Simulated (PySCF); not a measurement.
## Run report: Si$_{2}$H$_{4}$S, geometry relaxation

Si$_{2}$H$_{4}$S, computed with RKS PBE0-D4/def2-TZVP, density fitting (PySCF 2.14.0).

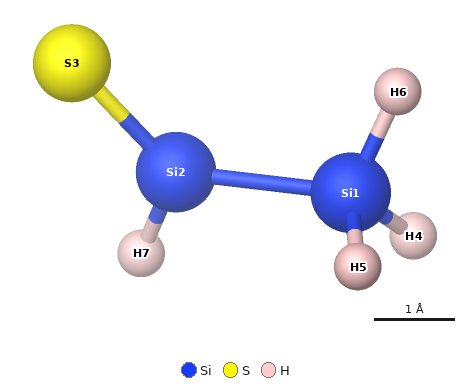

Fig. 1: The starting structure (ball-and-stick view, seen at a tilt; atoms are numbered from 1 in the order of the input). Bond lengths as drawn: H–Si 1.46 to 1.47 Å, Si–Si 2.31 Å and S–Si 1.99 Å.

The input
```python
import json, numpy as np
from pyscf import gto, scf, dft, mp, cc
EV, BOHR = 27.211386245988, 0.529177210903
mol = gto.M(atom="""
Si -0.826230 0.518530 -0.326860
Si 1.020200 -0.677900 0.365840
S 2.128990 -0.443420 2.001650
H -1.762450 -0.347790 -1.056150
H -0.403020 1.602090 -1.220990
H -1.540770 1.091320 0.812920
H 1.383270 -1.742840 -0.576410
""", basis="def2-tzvp", charge=0, spin=0, max_memory=4335, verbose=0)
def mean_field(mol, dm=None):
    mf = dft.RKS(mol, xc="pbe0").density_fit()
    mf.conv_tol = 1e-9; mf.grids.level = 4
    mf.kernel(dm0=dm)
    if not mf.converged: mf = mf.newton().run(mf.mo_coeff, mf.mo_occ)
    assert mf.converged
    return mf
def d4(mol):
    from pyscf.dispersion.dftd4 import DFTD4Dispersion
    real = gto.M(atom=[(mol.atom_pure_symbol(i), mol.atom_coord(i)) for i in range(7)], unit='B', charge=mol.charge, spin=None, basis='def2-svp', verbose=0)
    r = DFTD4Dispersion(real, xc="pbe0", atm=True).get_dispersion(grad=True); return r["energy"], r["gradient"]
def energy_and_gradient(mol, dm=None):
    mf = mean_field(mol, dm); e, g = d4(mol)
    return mf, (mf.e_tot + e) * EV, (mf.nuc_grad_method().kernel()[:7] + g) * EV / BOHR
out = {}
# rational-function steps on a BFGS-updated Hessian; the first Hessian (eV/A^2) comes from GFN2-xTB
H = np.load("h0.npy"); x = mol.atom_coords(unit="A").ravel(); dm = old = None; trust = 0.2; steps = []
for it in range(90):
    mol.set_geom_(x.reshape(-1, 3), unit="A"); mf, e, g = energy_and_gradient(mol, dm); g = g.ravel(); dm = mf.make_rdm1()
    print(f"relax step {it + 1}: E = {e:.6f} eV, largest force component {abs(g).max():.4f} eV/A", flush=True); steps.append([e, x.reshape(-1, 3).tolist(), (-g).reshape(-1, 3).tolist()])
    if abs(g).max() < 0.008: out['converged'] = True; break
    if old is not None:
        s, z = x - old[0], g - old[1]
        if s @ z > 1e-8: H = H + np.outer(z, z) / (s @ z) - np.outer(H @ s, H @ s) / (s @ H @ s)
        trust = max(0.03, trust / 2) if e > old[2] + 1e-4 else min(0.35, trust * 1.3)
    w, V = np.linalg.eigh(H); w = np.maximum(abs(w), 0.08); f = V.T @ g; M = np.diag(np.append(w, 0.0)); M[-1, :-1] = M[:-1, -1] = f
    dx = V @ (-f / (w - np.linalg.eigvalsh(M)[0])); big = np.linalg.norm(dx.reshape(-1, 3), axis=1).max(); dx *= min(1, trust / big)
    old = (x, g, e); x = x + dx
out.update(energy=e, forces=steps[-1][2], positions=steps[-1][1], steps=steps)
out['s2'] = mf.spin_square()[0]; out['nelec'] = mol.nelec
print(f"Total energy {out['energy']:.6f} eV, <S^2> {out['s2']:.4f}")
json.dump(out, open("out.json", "w"), default=float)
```

Launched with:
```bash
OMP_NUM_THREADS=2 python run.py
```

Output
```
relax step 1: E = -26646.128826 eV, largest force component 1.2528 eV/A
relax step 2: E = -26646.190485 eV, largest force component 0.4795 eV/A
relax step 3: E = -26646.197042 eV, largest force component 0.3544 eV/A
relax step 4: E = -26646.201800 eV, largest force component 0.0353 eV/A
relax step 5: E = -26646.202395 eV, largest force component 0.0908 eV/A
relax step 6: E = -26646.202841 eV, largest force component 0.0378 eV/A
relax step 7: E = -26646.203334 eV, largest force component 0.0326 eV/A
relax step 8: E = -26646.203784 eV, largest force component 0.0151 eV/A
relax step 9: E = -26646.204083 eV, largest force component 0.0241 eV/A
relax step 10: E = -26646.204304 eV, largest force component 0.0124 eV/A
relax step 11: E = -26646.204460 eV, largest force component 0.0110 eV/A
relax step 12: E = -26646.204548 eV, largest force component 0.0218 eV/A
relax step 13: E = -26646.204578 eV, largest force component 0.0392 eV/A
relax step 14: E = -26646.204679 eV, largest force component 0.0041 eV/A
```

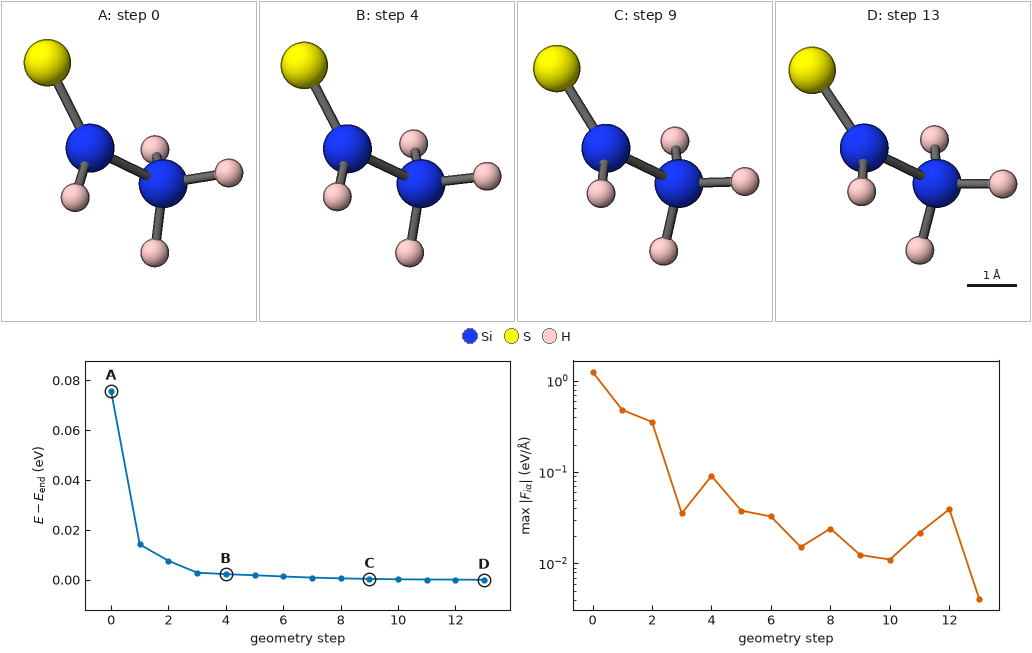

Fig. 2: Frames of the relaxation (ball-and-stick view, seen at a tilt) above the curves, on which the letters mark them (the first geometry is step 0 here and step 1 in the log).

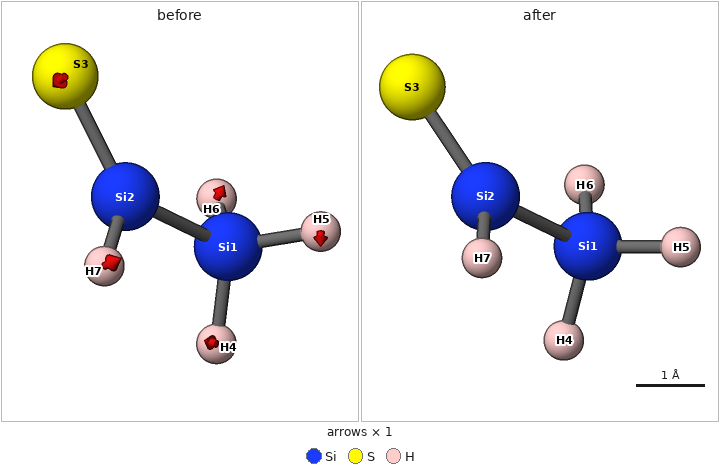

Fig. 3: Before (left) and after (right) the relaxation, at one scale (ball-and-stick view, seen at a tilt). The red arrows give the displacements, at true length. The largest move after the best rigid fit is that of H7, 0.36 Å. Largest moves by element: H 0.36 Å, S 0.35 Å, Si 0.04 Å. Among the contacts that change: Si2–S3 1.990 → 1.948 Å, Si1–Si2 2.307 → 2.343 Å, Si1–H6 1.462 → 1.482 Å, Si1–H4 1.469 → 1.488 Å. Among the angles that change: Si1–Si2–S3 129.2° → 124.8°, S3–Si2–H7 118.4° → 122.5°, H4–Si1–H6 107.8° → 110.6°. The energy falls by 0.076 eV in 13 geometry steps. The largest force component goes from 1.3 to 0.0041 eV/Å. (Atoms are counted from 1 in the order of the input.)

```
Total energy -26646.204679 eV, <S^2> 0.0000
```

Trajectory as extended XYZ (Å, eV, eV/Å), 14 frames, from step=1 to step=14
```
7
Properties=species:S:1:pos:R:3:forces:R:3 step=1 energy=-26646.12883
Si   -0.8262    0.5185   -0.3269   -0.2894   0.1639   0.0457
Si    1.0202   -0.6779    0.3658    1.0040  -0.0027   1.2528
S     2.1290   -0.4434    2.0017   -0.7418   0.0114  -0.8802
H    -1.7625   -0.3478   -1.0561   -0.1065  -0.2976  -0.2038
H    -0.4030    1.6021   -1.2210    0.1944   0.2454  -0.2424
H    -1.5408    1.0913    0.8129   -0.1048   0.1674   0.3833
H     1.3833   -1.7428   -0.5764    0.0441  -0.2879  -0.3554
7
Properties=species:S:1:pos:R:3:forces:R:3 step=2 energy=-26646.19048
Si   -0.8390    0.5262   -0.3058    0.0890  -0.0875  -0.0735
Si    1.0364   -0.7234    0.3386    0.1332   0.2474   0.4795
S     2.0057   -0.3700    2.0113   -0.1826  -0.1701  -0.4416
H    -1.7602   -0.3830   -1.0379   -0.0688   0.0521  -0.0070
H    -0.3659    1.5926   -1.2298   -0.0339  -0.0034  -0.0021
H    -1.4949    1.1246    0.8802    0.0057  -0.0178   0.0063
H     1.4180   -1.7674   -0.6573    0.0575  -0.0207   0.0384
7
Properties=species:S:1:pos:R:3:forces:R:3 step=3 energy=-26646.19704
Si   -0.8487    0.5376   -0.2934    0.0209   0.0524   0.0903
Si    1.0350   -0.7168    0.3383   -0.1109  -0.1372  -0.3544
S     2.0768   -0.4706    1.9550    0.1012   0.0596   0.2258
H    -1.8168   -0.3455   -1.0046    0.0296   0.0496   0.0557
H    -0.3850    1.6001   -1.2335   -0.0438  -0.0533   0.0616
H    -1.4569    1.1444    0.9252    0.0331  -0.0508  -0.1539
H     1.3956   -1.7501   -0.6883   -0.0300   0.0799   0.0749
7
Properties=species:S:1:pos:R:3:forces:R:3 step=4 energy=-26646.20180
Si   -0.8395    0.5335   -0.2987   -0.0280   0.0105   0.0080
Si    1.0395   -0.7185    0.3309    0.0258  -0.0353  -0.0060
S     2.0269   -0.4778    1.9928   -0.0180   0.0068  -0.0072
H    -1.8145   -0.3458   -0.9984    0.0113   0.0006   0.0003
H    -0.3905    1.5967   -1.2374    0.0015  -0.0056  -0.0053
H    -1.4596    1.1422    0.9029    0.0198  -0.0054  -0.0020
H     1.4382   -1.7311   -0.6940   -0.0124   0.0286   0.0124
7
Properties=species:S:1:pos:R:3:forces:R:3 step=5 energy=-26646.20240
Si   -0.8394    0.5320   -0.2993   -0.0232   0.0214   0.0157
Si    1.0413   -0.7184    0.3267    0.0522  -0.0062   0.0658
S     1.9929   -0.4956    2.0154   -0.0485  -0.0193  -0.0908
H    -1.8309   -0.3543   -0.9671    0.0116   0.0087   0.0071
H    -0.3988    1.5745   -1.2663   -0.0065  -0.0147   0.0051
H    -1.4304    1.1664    0.9053    0.0194  -0.0171  -0.0310
H     1.4665   -1.7032   -0.7150   -0.0051   0.0273   0.0283
7
Properties=species:S:1:pos:R:3:forces:R:3 step=6 energy=-26646.20284
Si   -0.8407    0.5319   -0.2971   -0.0034   0.0050  -0.0121
Si    1.0423   -0.7165    0.3260    0.0061   0.0262   0.0378
S     1.9891   -0.4968    2.0151   -0.0121  -0.0148  -0.0286
H    -1.8392   -0.3633   -0.9428    0.0068   0.0148   0.0128
H    -0.4077    1.5575   -1.2864   -0.0118  -0.0175   0.0180
H    -1.4146    1.1831    0.9056    0.0071  -0.0076  -0.0236
H     1.4719   -1.6926   -0.7181    0.0072  -0.0060  -0.0040
7
Properties=species:S:1:pos:R:3:forces:R:3 step=7 energy=-26646.20333
Si   -0.8420    0.5314   -0.2957    0.0197  -0.0140  -0.0326
Si    1.0446   -0.7107    0.3279    0.0159   0.0014  -0.0047
S     1.9695   -0.5248    2.0325   -0.0088  -0.0112  -0.0158
H    -1.8430   -0.3725   -0.9231   -0.0046   0.0026   0.0059
H    -0.4187    1.5444   -1.3007   -0.0035  -0.0070   0.0063
H    -1.4069    1.1955    0.9005   -0.0157   0.0154   0.0208
H     1.4969   -1.6581   -0.7358   -0.0032   0.0127   0.0204
7
Properties=species:S:1:pos:R:3:forces:R:3 step=8 energy=-26646.20378
Si   -0.8413    0.5330   -0.2961   -0.0054   0.0040  -0.0142
Si    1.0466   -0.7072    0.3272    0.0128  -0.0104   0.0038
S     1.9559   -0.5521    2.0431   -0.0102  -0.0017  -0.0123
H    -1.8560   -0.3786   -0.8923    0.0149   0.0135   0.0098
H    -0.4271    1.5265   -1.3245   -0.0065  -0.0151   0.0065
H    -1.3895    1.2228    0.8952   -0.0038   0.0008   0.0005
H     1.5104   -1.6385   -0.7447   -0.0019   0.0090   0.0058
7
Properties=species:S:1:pos:R:3:forces:R:3 step=9 energy=-26646.20408
Si   -0.8404    0.5352   -0.2947   -0.0020   0.0092   0.0031
Si    1.0480   -0.7059    0.3259    0.0122  -0.0089   0.0200
S     1.9399   -0.5798    2.0537   -0.0148  -0.0009  -0.0241
H    -1.8614   -0.3803   -0.8715    0.0035   0.0001   0.0035
H    -0.4337    1.5139   -1.3391   -0.0010  -0.0042  -0.0009
H    -1.3790    1.2406    0.8923    0.0022  -0.0031  -0.0041
H     1.5236   -1.6178   -0.7570   -0.0003   0.0077   0.0026
7
Properties=species:S:1:pos:R:3:forces:R:3 step=10 energy=-26646.20430
Si   -0.8405    0.5359   -0.2927   -0.0100   0.0057   0.0038
Si    1.0492   -0.7046    0.3249   -0.0001  -0.0026  -0.0097
S     1.9300   -0.5961    2.0583    0.0006  -0.0014   0.0056
H    -1.8684   -0.3863   -0.8470    0.0057   0.0041   0.0036
H    -0.4420    1.4983   -1.3556   -0.0029  -0.0051   0.0046
H    -1.3683    1.2576    0.8899    0.0085  -0.0063  -0.0124
H     1.5354   -1.5993   -0.7677   -0.0020   0.0055   0.0044
7
Properties=species:S:1:pos:R:3:forces:R:3 step=11 energy=-26646.20446
Si   -0.8397    0.5371   -0.2936   -0.0031  -0.0059   0.0050
Si    1.0501   -0.7023    0.3247    0.0045   0.0030   0.0108
S     1.9147   -0.6152    2.0681   -0.0063  -0.0021  -0.0110
H    -1.8702   -0.3905   -0.8327   -0.0020  -0.0015  -0.0008
H    -0.4486    1.4890   -1.3676    0.0016   0.0036  -0.0036
H    -1.3602    1.2678    0.8855    0.0018   0.0038   0.0004
H     1.5475   -1.5812   -0.7750    0.0035  -0.0008  -0.0008
7
Properties=species:S:1:pos:R:3:forces:R:3 step=12 energy=-26646.20455
Si   -0.8407    0.5363   -0.2930   -0.0039   0.0041  -0.0039
Si    1.0514   -0.7005    0.3236    0.0145  -0.0047   0.0121
S     1.9057   -0.6265    2.0731   -0.0109  -0.0027  -0.0218
H    -1.8760   -0.3949   -0.8178    0.0038   0.0054   0.0045
H    -0.4546    1.4784   -1.3785   -0.0033  -0.0059   0.0067
H    -1.3516    1.2791    0.8834    0.0026  -0.0038  -0.0076
H     1.5594   -1.5672   -0.7822   -0.0028   0.0076   0.0099
7
Properties=species:S:1:pos:R:3:forces:R:3 step=13 energy=-26646.20458
Si   -0.8421    0.5345   -0.2924    0.0065   0.0135   0.0091
Si    1.0531   -0.6989    0.3215   -0.0164   0.0006  -0.0239
S     1.8996   -0.6354    2.0729    0.0162   0.0023   0.0392
H    -1.8823   -0.3977   -0.8026   -0.0075  -0.0065   0.0006
H    -0.4619    1.4669   -1.3873    0.0006   0.0028  -0.0072
H    -1.3431    1.2899    0.8805    0.0017  -0.0095  -0.0061
H     1.5705   -1.5550   -0.7863   -0.0009  -0.0033  -0.0119
7
Properties=species:S:1:pos:R:3:forces:R:3 step=14 energy=-26646.20468
Si   -0.8406    0.5362   -0.2930   -0.0038  -0.0010  -0.0020
Si    1.0543   -0.6974    0.3217    0.0002  -0.0008   0.0014
S     1.8917   -0.6466    2.0794   -0.0011  -0.0004  -0.0015
H    -1.8828   -0.4001   -0.7942    0.0041   0.0024   0.0021
H    -0.4653    1.4633   -1.3946   -0.0008  -0.0013   0.0011
H    -1.3392    1.2942    0.8785    0.0009   0.0004  -0.0008
H     1.5762   -1.5449   -0.7914    0.0007   0.0006  -0.0002
```

Key numbers

| quantity | value |
| --- | --- |
| outcome | converged |
| total energy | −26646.2047 eV |
| largest force (length of the vector) at the end | 0.005 eV/Å |
| hardware | 2 threads of Oxide Virtual Turin-like, 27 GiB of memory available, shared host |
| wall time | 77 s (CPU time 2.5 min) |
| peak memory | 1.3 GiB |
